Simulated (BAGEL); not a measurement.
# AlOF2 (SMILES [O][Al]([F])[F]): ROHF/6-311+G(d,p) (density fitting with qzvpp-jkfit)

Aim: the energy change on altering one bond length of AlOF2 at ROHF/6-311+G** (density fitting with qzvpp-jkfit), from 2 runs. 

The results are computed with BAGEL 1.2.2.

3 further runs of the same task are left out: 3 that didn't finish.

## 1. The molecule

AlOF2: 4 atoms, total charge 0, spin state doublet. As SMILES, `[O][Al]([F])[F]`. Geometry: relaxed at PBE0-D4/def2-TZVP.

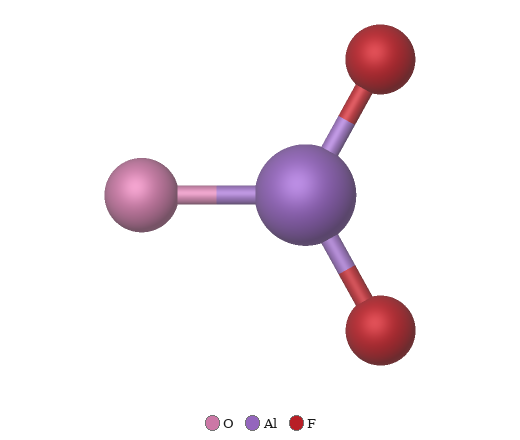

Viewed from a chosen angle; oxygen pink, aluminium purple, fluorine red.

## 2. A single-point energy at ROHF/6-311+G(d,p) (density fitting with qzvpp-jkfit)

File input.json:

```json
{ "bagel" : [

{
  "title" : "molecule",
  "basis" : "6-311+gss.json",
  "df_basis" : "qzvpp-jkfit",
  "angstrom" : true,
  "geometry" : [
    { "atom" : "O", "xyz" : [       0.682900,      -0.910900,       1.260000 ] },
    { "atom" : "Al", "xyz" : [      -0.000600,       0.004300,      -0.032400 ] },
    { "atom" : "F", "xyz" : [      -1.477200,      -0.401600,      -0.592500 ] },
    { "atom" : "F", "xyz" : [       0.850400,       1.247900,      -0.655300 ] }
  ]
},

{
  "title" : "rohf",
  "nopen" : 1
},

{
  "title" : "print",
  "file" : "orbitals.molden",
  "orbitals" : true
}

]}
```

The basis set 6-311+G** is read from a file made from the Basis Set Exchange's data (not shown).

Launch:

```console
$ BAGEL_NUM_THREADS=1 BAGEL input.json > input.out
```

Output:

```text
* using 1 threads per process

  ===============================================================
  ===============================================================

  *** Geometry ***

  { "atom" : "O", "xyz" : [      1.290494,     -1.721352,      2.381055 ] },
  { "atom" : "Al", "xyz" : [     -0.001134,      0.008126,     -0.061227 ] },
  { "atom" : "F", "xyz" : [     -2.791503,     -0.758914,     -1.119663 ] },
  { "atom" : "F", "xyz" : [      1.607023,      2.358189,     -1.238338 ] },

  Number of auxiliary basis functions:      359

  Since a DF basis is specified, we compute 2- and 3-index integrals:
    o Being stored without compression. Storage requirement is 0.026 GB

  Number of basis functions:       96
  Number of electrons      :       39

    * METHOD: MOLECULE                             0.12

  *** Open-shell HF ***

  === Nuclear Repulsion ===
   149.2287793447

      * DIIS with orbital gradients will be used.

  === ROHF iteration (6-311+gss.json) ===
      0       -515.48496691          0.07538882           0.10
      1       -515.70520925          0.05602042           0.11
      2       -515.80896037          0.03604803           0.11
      3       -515.88623358          0.00103911           0.10
      4       -515.88636374          0.00046287           0.11
      5       -515.88638754          0.00013807           0.10
      6       -515.88639278          0.00003463           0.11
      7       -515.88639288          0.00000565           0.11
      8       -515.88639279          0.00000114           0.11
      9       -515.88639277          0.00000039           0.11
     10       -515.88639277          0.00000010           0.11
     11       -515.88639277          0.00000004           0.11
     12       -515.88639277          0.00000001           0.11
     13       -515.88639277          0.00000001           0.11
    * SCF iteration converged.

    * S^2 (ROHF) is 0.7500

    * Permanent dipole moment:
           (    0.028820,    -0.038568,     0.054409) a.u.

    * METHOD: ROHF                                 1.60

    * METHOD: PRINT                                0.01

  ===============================================================
```

Run time: 1.9 s. Hardware: 1 thread of Arm Neoverse V2, shared host; peak memory 0.098 GiB.

## 3. The distorted shape, same level

File input.json:

```json
{ "bagel" : [

{
  "title" : "molecule",
  "basis" : "6-311+gss.json",
  "df_basis" : "qzvpp-jkfit",
  "angstrom" : "true",
  "geometry" : [
    { "atom" : "O", "xyz" : [    1.024668,   -1.368524,    1.906234 ] },
    { "atom" : "Al", "xyz" : [   -0.000600,    0.004300,   -0.032400 ] },
    { "atom" : "F", "xyz" : [   -1.477200,   -0.401600,   -0.592500 ] },
    { "atom" : "F", "xyz" : [    0.850400,    1.247900,   -0.655300 ] }
  ]
},
{
  "title" : "rohf",
  "nopen" : 1
},
{
  "title" : "print",
  "file" : "orbitals.molden",
  "orbitals" : "true"
}

]}
```

The basis set 6-311+G** is read from a file made from the Basis Set Exchange's data (not shown).

Launch:

```console
$ BAGEL_NUM_THREADS=1 BAGEL input.json > input.out
```

Output:

```text
* using 1 threads per process

  ===============================================================
  ===============================================================

  *** Geometry ***

  { "atom" : "O", "xyz" : [      1.936342,     -2.586136,      3.602260 ] },
  { "atom" : "Al", "xyz" : [     -0.001134,      0.008126,     -0.061227 ] },
  { "atom" : "F", "xyz" : [     -2.791503,     -0.758914,     -1.119663 ] },
  { "atom" : "F", "xyz" : [      1.607023,      2.358189,     -1.238338 ] },

  Number of auxiliary basis functions:      359

  Since a DF basis is specified, we compute 2- and 3-index integrals:
    o Being stored without compression. Storage requirement is 0.026 GB

  Number of basis functions:       96
  Number of electrons      :       39

    * METHOD: MOLECULE                             0.12

  *** Open-shell HF ***

  === Nuclear Repulsion ===
   133.0205925192

      * DIIS with orbital gradients will be used.

  === ROHF iteration (6-311+gss.json) ===
      0       -515.30830604          0.07843995           0.10
      1       -515.51172344          0.06217360           0.10
      2       -515.64137846          0.04264482           0.10
      3       -515.76305795          0.00136264           0.10
      4       -515.76333353          0.00081070           0.10
      5       -515.76344359          0.00034519           0.10
      6       -515.76348143          0.00012306           0.10
      7       -515.76348830          0.00002917           0.10
      8       -515.76348817          0.00000561           0.11
      9       -515.76348816          0.00000214           0.10
     10       -515.76348817          0.00000121           0.11
     11       -515.76348817          0.00000024           0.11
     12       -515.76348818          0.00000008           0.10
     13       -515.76348818          0.00000003           0.10
     14       -515.76348818          0.00000001           0.11
     15       -515.76348818          0.00000001           0.11
    * SCF iteration converged.

    * S^2 (ROHF) is 0.7500

    * Permanent dipole moment:
           (    0.457952,    -0.613181,     0.865849) a.u.

    * METHOD: ROHF                                 1.80

    * METHOD: PRINT                                0.01

  ===============================================================
```

Run time: 2.1 s. Hardware: 1 thread of Arm Neoverse V2, shared host; peak memory 0.098 GiB.

## 4. Summary of results

At ROHF/6-311+G** (density fitting with qzvpp-jkfit):

| quantity | value |
| --- | --- |
| first shape: total energy | -515.88639 Eh |
| first shape: dipole moment | 0.18 D |
| first shape: ⟨S²⟩ | 0.750 |
| distorted shape: total energy | -515.76349 Eh |
| distorted shape: dipole moment | 2.94 D |
| distorted shape: ⟨S²⟩ | 0.750 |
| energy change with the O1–Al2 bond stretched from 1.725 to 2.587 Å | 3.344 eV |

In words: With the O1–Al2 bond stretched from 1.725 to 2.587 Å the energy rises by 3.34 eV (323 kJ/mol). The first shape isn't relaxed at this level, so the change isn't measured from a minimum.
